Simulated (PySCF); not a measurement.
## A study: C3H9NP, charge −1, SMILES `CN(C)C[PH-]`

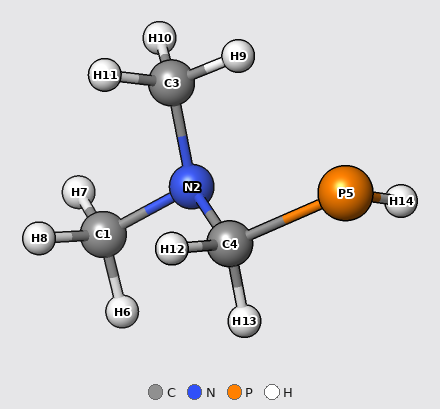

The molecule, with its atoms numbered as below. No frequency check shows the geometry to be a minimum.

Geometry (Å), atoms numbered from 1:

```
C1       2.0832    0.6623   -0.0707
N2       0.8312   -0.0035   -0.3318
C3       0.8671   -1.3775    0.1022
C4      -0.2749    0.7167    0.2797
P5      -1.9632    0.0028   -0.0040
H6       2.0380    1.6827   -0.4552
H7       2.8895    0.1298   -0.5832
H8       2.3317    0.7115    1.0083
H9      -0.1488   -1.7601   -0.0029
H10      1.5541   -1.9479   -0.5291
H11      1.1781   -1.4826    1.1581
H12     -0.1489    0.7763    1.3796
H13     -0.2502    1.7430   -0.1071
H14     -1.8654    0.1207   -1.3535
```

### 1. Bonding charge

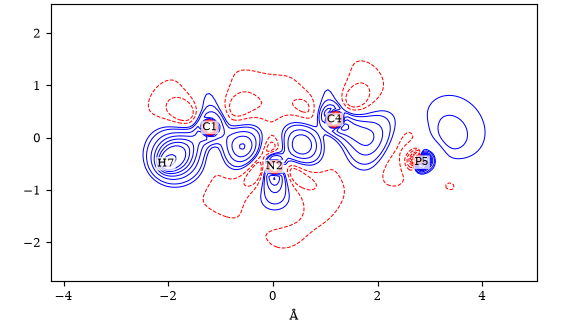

Deformation density (molecule less spherical, spin-averaged free atoms) in the plane of C1, N2, C4, P5 and H7; contours at ±0.05 to ±0.8 e/Å³; solid blue lines: gain, dashed red lines: loss.

Level of theory: TPSS/aug-cc-pVDZ (PySCF), at a geometry from GFN2-xTB. The highest occupied Kohn–Sham orbital has positive energy, a self-interaction fault of such functionals for anions. This is a single-reference result, which may miss multireference character in this system.

How much density has each bond in this plane gained at its critical point, relative to the free atoms?

Answer. C1–H7: +0.65 e/Å³ at the bond critical point (bond length 1.09 Å). C1–N2: +0.37 e/Å³ at the bond critical point (bond length 1.44 Å). N2–C4: +0.27 e/Å³ at the bond critical point (bond length 1.46 Å). C4–P5: +0.04 e/Å³ at the bond critical point (bond length 1.85 Å); up to 0.6 Å beside the axis the gain reaches +0.35 e/Å³. In all, 3.4 electrons gather in the regions of gain relative to the promolecule of neutral atoms (this includes the anion's extra charge). A small or negative value marks a very polar bond, one between electron-rich atoms, whose free-atom densities already overlap strongly, a long bond to a heavier atom, or a closed-shell contact such as a hydrogen bond.

Where do the Hirshfeld charges lie?

Answer. The highest Hirshfeld charge is on H6 (+0.01 e), the lowest on P5 (−0.48 e).

### 2. Electrostatic potential

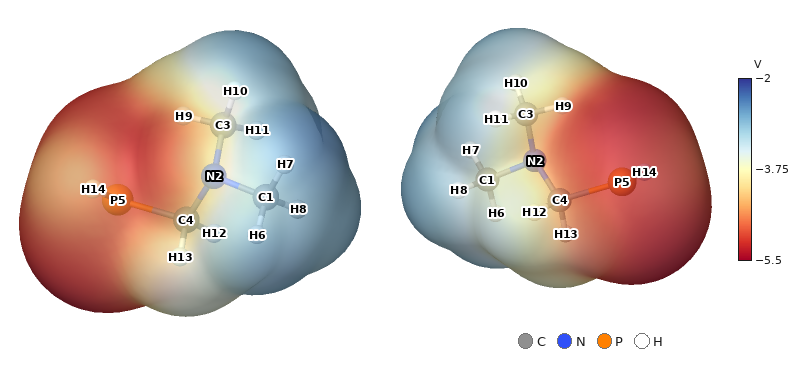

Electrostatic potential on the surface of electron density 0.001 a.u. (back view left, front view right).

Where are the extremes of the potential on the surface?

Answer. Highest: −2.41 V, 1.4 Å from H7. Further maxima include −2.71 V, 1.4 Å from H10; −2.75 V, 1.5 Å from H8. Lowest: −5.44 V, 2.6 Å from P5. Further minima include −3.25 V, 1.7 Å from H11. The surface is sampled at points, so like sites can differ by a few per cent and only the strongest of them is named.

What volume does the surface enclose?

Answer. About 154 Å³.

### 3. Removing or adding an electron

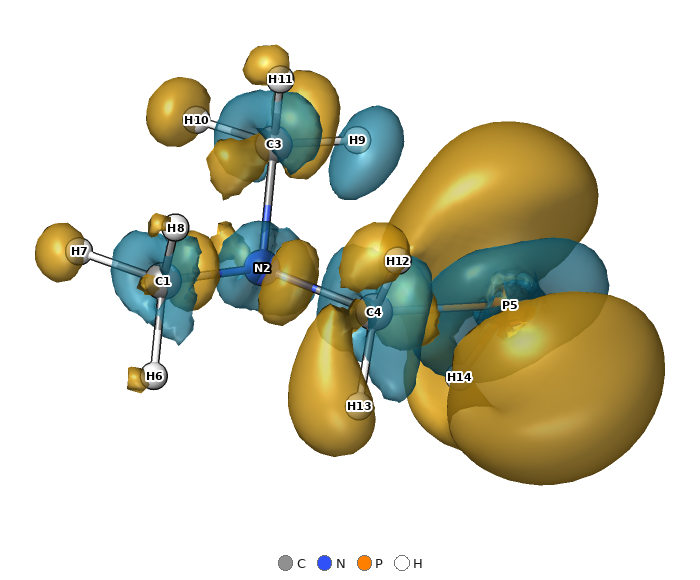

Fukui function f⁻ = ρ(N) − ρ(N−1) at fixed geometry, surfaces at ±0.015 e/Å³ (yellow positive, teal negative).

Method: B3LYP/6-311+G**; geometry: GFN2-xTB; program: PySCF. The highest occupied Kohn–Sham orbital has positive energy, a self-interaction fault of such functionals for anions. This is a single-reference result, which may miss multireference character in this system.

On which atoms does the density change most on removal of an electron?

Answer. f⁻ (Hirshfeld-condensed) is largest on P5 (0.58); the vertical detachment energy is 1.11 eV (the stability of the neutral species's solution wasn't checked). Condensed values hint at sites of electrophilic attack but needn't mark the atom that reacts. Orbital relaxation makes it negative in places (0.23 e in all).

The PySCF runs shown took 110 s and 90 s on 1 thread of Arm Neoverse V1, on a shared host.
